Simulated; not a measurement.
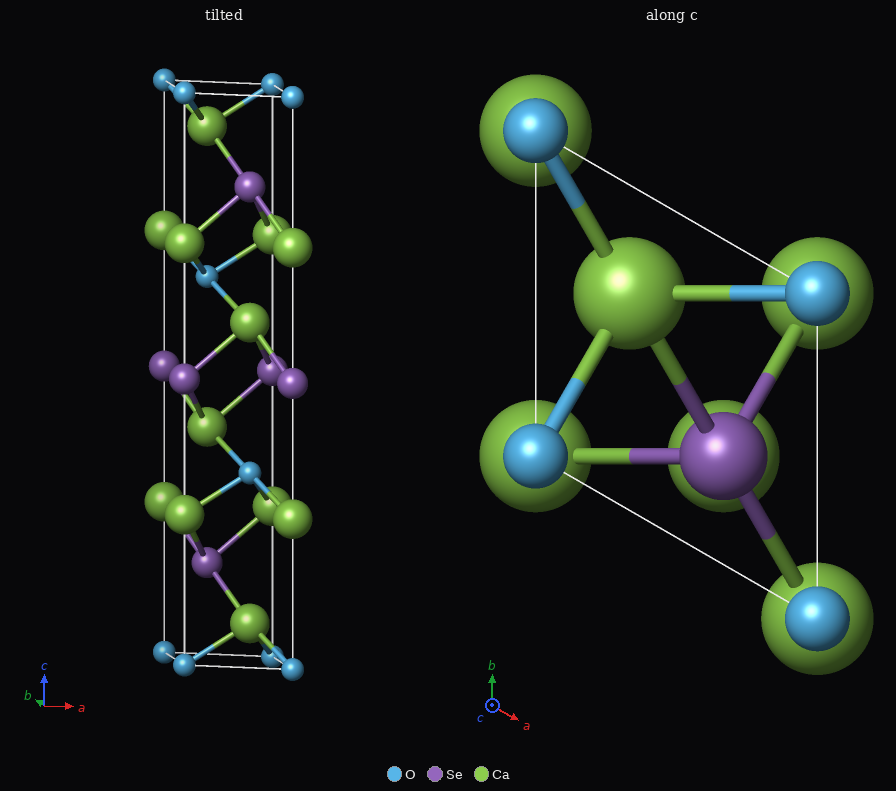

A ball-and-stick rendering, viewed slightly off an axis and along the c axis. The frame is the conventional unit cell; atoms at its boundary are shown with their periodic copies.

Ca₂SeO, space group R-3m (No. 166), a = 3.923 Å, b = 3.923 Å, c = 19.644 Å, α = 90.00°, β = 90.00°, γ = 120.00°. Origin of the cell: a structure type filled with these elements by a generator (whether the compound takes this form wasn't checked). The cell was then strained or its atoms displaced on purpose. A calculation with the program used it as input.

This one geometry was computed with an electronic-structure code (DFT, plane waves, PAW) at three levels of theory: r2SCAN, HSE06 and PBE. It was relaxed with r2SCAN and then strained.

> How does the band gap change with the level of theory?

PBE: a gap of 1.85 eV, direct; r2SCAN: a gap of 2.39 eV, direct; HSE06: a gap of 2.71 eV, direct.

> Collect the results in a table.

| level | cutoff (eV) | k-mesh of the run's cell | gap (eV) | pressure (GPa) |
| --- | --- | --- | --- | --- |
| r2SCAN | 500 | 8×8×8 | 2.39 | -6.7 |
| HSE06 | 420 | 6×6×6 | 2.71 | -6.5 |
| PBE | 420 | 8×8×8 | 1.85 | -5.4 |

Gaps are taken on the k-mesh, the band path or extra points of each run.

Wall times with 4 atoms in the input: PBE single point, 1.4 s; r2SCAN single point, 3 s; HSE06 single point, 78 s. They ran on 4 threads (processor not recorded). Launch command: `dft run input.yaml --threads 4 --pin off --max-ram 3686MiB --backend cpu --events-out ev --progress --plain --runs-dir out`. The times give a sense of scale, and aren't a controlled comparison. The program was a development build.
